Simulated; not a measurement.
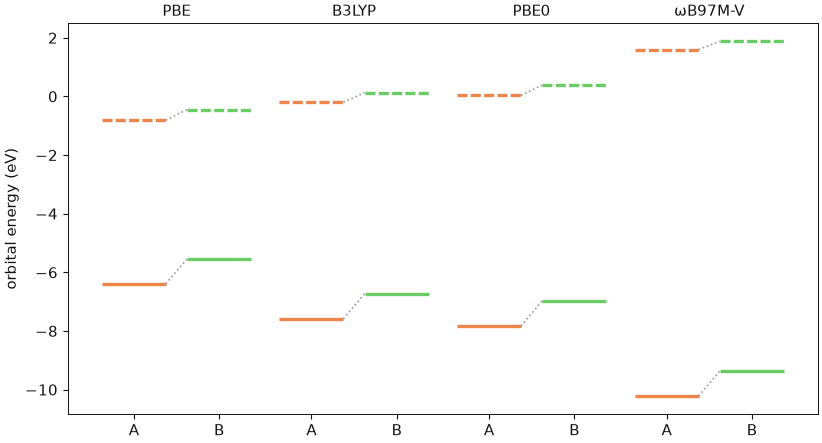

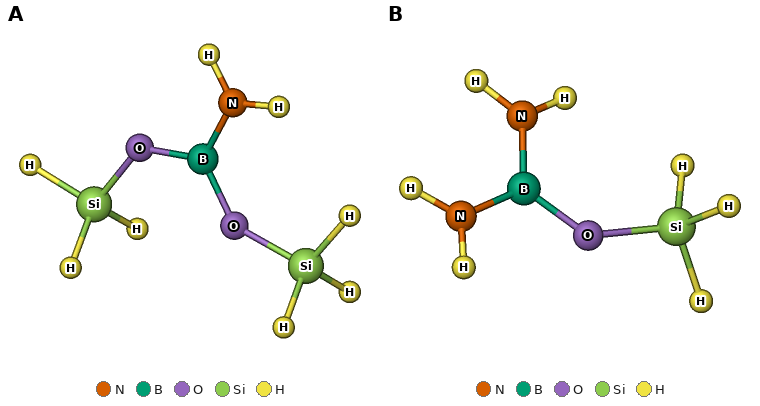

One change: A, BSi₂NH₈O₂ (SMILES NB(O[SiH3])O[SiH3]), becomes B, BSiN₂H₇O (SMILES NB(N)O[SiH3]). SiH₃O (bound through O) on B is replaced by NH₂. HOMO (solid) and LUMO (dashed) computed in def2-TZVPP at PBE0-D4/def2-TZVP geometries, both minima by their frequencies, gas phase. Empty levels above zero depend strongly on the basis.

**What does the change do to HOMO and LUMO?**

PBE: the HOMO rises by 0.85 eV, the LUMO rises by 0.36 eV, and the separation goes from 5.58 to 5.10 eV. B3LYP: the HOMO rises by 0.85 eV, the LUMO rises by 0.32 eV, and the separation goes from 7.38 to 6.85 eV. PBE0: the HOMO rises by 0.86 eV, the LUMO rises by 0.35 eV, and the separation goes from 7.87 to 7.36 eV. ωB97M-V: the HOMO rises by 0.86 eV, the LUMO rises by 0.29 eV, and the separation goes from 11.82 to 11.25 eV.

**Do the functionals agree on the effect?**

They agree on the direction for both levels; the HOMO shift lies between 0.85 and 0.86 eV and the LUMO shift between 0.29 and 0.36 eV, while the separations themselves differ by up to 6.2 eV between functionals.

Note: one conformer of each flexible molecule.
